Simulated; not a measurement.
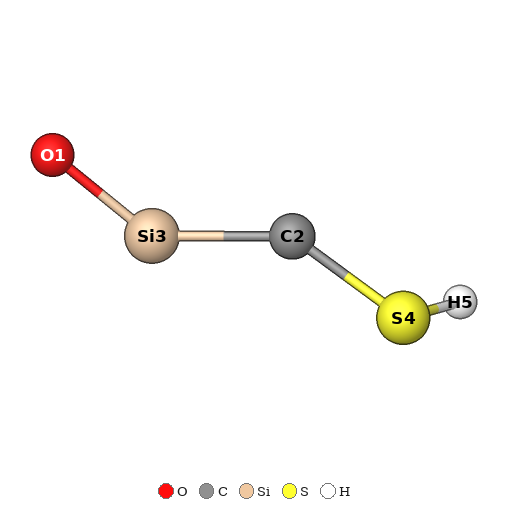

Numbered structure. State: charge −1, singlet. Computed geometry: PBE0-D4/def2-TZVPD optimisation. No frequency run is at hand to confirm it as a minimum.

Estimate the angles Si3–C2–S4, O1–Si3–C2, C2–S4–H5.

```csv
angle,degrees
Si3–C2–S4,143.5
O1–Si3–C2,138.0
C2–S4–H5,105.7
```

Cost: the PBE0-D4/def2-TZVPD run behind this (5 atoms in its input) took 54 s of wall time on 2 threads of Arm Neoverse V2. The host was shared with other jobs. The program was a development build.
